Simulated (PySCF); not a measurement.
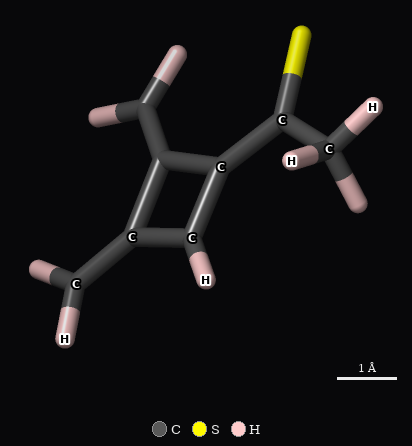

Figure 1. The input geometry (stick view, seen at a tilt). Bond lengths as drawn: C–C 1.32 to 1.49 Å, C–H 1.07 to 1.09 Å and C–S 1.64 Å.

## C₈H₈S: NMR shielding calculation

The run: NMR shielding calculation of C₈H₈S, SMILES C=C1C=C(C(C)=S)C1=C. Method and program: GIAO LDA/pcSseg-1 NMR shielding, non-relativistic, gas phase (PySCF 2.14.0).

Some settings of this run were made unusual or wrong on purpose. The geometry comes from this level: GFN2-xTB.

**Input file**
```
{"job": {"kind": "nmr", "xc": "LDA", "basis": "pcSseg-1", "pop": true, "scf": {"guess": "1e", "aux": "cc-pvdz-ri", "max_cycle": 56}}, "charge": 0, "multiplicity": 1}
C      2.773352    -1.089203    -0.181280
C      1.539951    -0.605458    -0.103728
C      0.207152    -1.165041     0.091536
C     -0.396829     0.069071     0.029871
C     -1.739301     0.518594     0.128164
C     -2.801568    -0.507649     0.358406
S     -2.119046     2.113384    -0.002367
C      0.909605     0.747527    -0.177165
C      1.333567     1.984438    -0.353072
H      3.620423    -0.442191    -0.329875
H      2.971168    -2.144956    -0.097524
H     -0.148689    -2.169184     0.229203
H     -3.781863    -0.039076     0.383429
H     -2.778739    -1.256034    -0.434025
H     -2.625934    -1.020368     1.304699
H      0.650267     2.815438    -0.367969
H      2.379484     2.202738    -0.488214
```

The first line tells a small driver script what to run in PySCF; the rest is the geometry in Å.

Command:
```bash
OMP_NUM_THREADS=1 python <driver script> task.json out
```

**The program's output**
```
final grid: 144392 points
cycle   1  E = -426.9799161286  dE =  1.209e+02  |g| = 1.555e+01  |ddm| = 3.024e+02
cycle   2  E = -435.6228506692  dE = -8.643e+00  |g| = 3.117e+01  |ddm| = 3.089e+02
cycle   3  E = -575.8204562165  dE = -1.402e+02  |g| = 2.076e+01  |ddm| = 8.672e+01
cycle   4  E = -630.2245238656  dE = -5.440e+01  |g| = 1.571e+01  |ddm| = 1.563e+01
cycle   5  E = -643.2517323352  dE = -1.303e+01  |g| = 1.350e+01  |ddm| = 3.051e+01
cycle   6  E = -664.5422226789  dE = -2.129e+01  |g| = 1.117e+01  |ddm| = 3.986e+01
cycle   7  E = -649.7036600096  dE =  1.484e+01  |g| = 1.077e+01  |ddm| = 9.979e+01
cycle   8  E = -688.5576704277  dE = -3.885e+01  |g| = 6.101e+00  |ddm| = 1.016e+02
cycle   9  E = -654.6794370940  dE =  3.388e+01  |g| = 9.579e+00  |ddm| = 5.376e+01
cycle  10  E = -683.4924113607  dE = -2.881e+01  |g| = 6.260e+00  |ddm| = 6.630e+01
cycle  11  E = -678.5421991247  dE =  4.950e+00  |g| = 7.500e+00  |ddm| = 6.930e+01
cycle  12  E = -697.4292244440  dE = -1.889e+01  |g| = 3.493e+00  |ddm| = 5.072e+01
cycle  13  E = -701.1678013139  dE = -3.739e+00  |g| = 2.514e+00  |ddm| = 1.364e+01
cycle  14  E = -703.3432163578  dE = -2.175e+00  |g| = 8.778e-01  |ddm| = 3.817e+00
cycle  15  E = -703.4080358365  dE = -6.482e-02  |g| = 6.860e-01  |ddm| = 1.581e+00
cycle  16  E = -703.5338381055  dE = -1.258e-01  |g| = 2.735e-01  |ddm| = 8.216e-01
cycle  17  E = -703.5495436824  dE = -1.571e-02  |g| = 1.059e-01  |ddm| = 2.962e-01
cycle  18  E = -703.5517218473  dE = -2.178e-03  |g| = 6.466e-02  |ddm| = 1.620e-01
cycle  19  E = -703.5524405033  dE = -7.187e-04  |g| = 4.481e-02  |ddm| = 1.041e-01
cycle  20  E = -703.5529544646  dE = -5.140e-04  |g| = 1.628e-02  |ddm| = 6.633e-02
cycle  21  E = -703.5530383593  dE = -8.389e-05  |g| = 4.492e-03  |ddm| = 2.574e-02
cycle  22  E = -703.5530434590  dE = -5.100e-06  |g| = 1.149e-03  |ddm| = 6.261e-03
cycle  23  E = -703.5530436705  dE = -2.115e-07  |g| = 7.163e-04  |ddm| = 1.669e-03
cycle  24  E = -703.5530438075  dE = -1.370e-07  |g| = 1.475e-04  |ddm| = 9.022e-04
cycle  25  E = -703.5530438004  dE =  7.116e-09  |g| = 2.118e-04  |ddm| = 3.202e-04
cycle  26  E = -703.5530438130  dE = -1.264e-08  |g| = 3.450e-05  |ddm| = 1.981e-04
cycle  27  E = -703.5530438125  dE =  5.662e-10  |g| = 5.178e-05  |ddm| = 7.898e-05
cycle  28  E = -703.5530438133  dE = -8.279e-10  |g| = 1.320e-05  |ddm| = 5.465e-05
converged SCF energy = -703.5530438133

GIAO shielding tensors (ppm)
atom      isotropic    diamagn.    paramagn.     s11        s22        s33       span
  0 C       63.575     255.060    -191.484    -31.466     49.931    172.261    203.727
  1 C       20.525     261.472    -240.946    -86.229     12.731    135.074    221.303
  2 C       36.634     250.665    -214.031    -40.934     13.850    136.986    177.919
  3 C       27.051     255.107    -228.056    -66.644     21.255    126.543    193.187
  4 C      -69.736     258.374    -328.110   -206.500   -141.371    138.663    345.163
  5 C      140.777     249.911    -109.134    115.552    121.479    185.299     69.747
  6 S     -911.853    1057.829   -1969.682  -2963.957   -368.814    597.212   3561.169
  7 C       25.910     255.221    -229.311    -75.693     31.874    121.549    197.242
  8 C       70.179     257.211    -187.031    -15.500     50.317    175.721    191.221
  9 H       25.474      29.500      -4.026     23.559     24.302     28.562      5.003
 10 H       25.421      29.325      -3.903     23.424     24.574     28.265      4.842
 11 H       24.337      34.422     -10.085     23.351     23.554     26.106      2.754
 12 H       28.079      28.313      -0.234     24.860     27.748     31.630      6.770
 13 H       27.743      29.216      -1.473     24.374     27.954     30.903      6.529
 14 H       27.799      29.073      -1.274     24.512     27.798     31.086      6.574
 15 H       25.049      31.308      -6.259     20.833     25.712     28.603      7.769
 16 H       25.795      29.204      -3.409     24.472     24.557     28.356      3.884
```

**Outcome**

```tsv
quantity	value
outcome	converged
total energy	−703.553044 hartree
HOMO	−5.27 eV
LUMO	−3.90 eV
dipole moment	3.07 D
isotropic shielding, C	−69.7 to 140.8 ppm
isotropic shielding, S	−911.9 ppm
isotropic shielding, H	24.3 to 28.1 ppm
hardware	1 CPU thread, shared host
wall time	57 s
peak memory	0.81 GiB
```

Some settings of this run were drawn to be unusual or wrong. It converged; results that depend on the unusual settings are not reference values.

Hardware: one thread of Arm Neoverse N1. The machine was shared with other jobs.
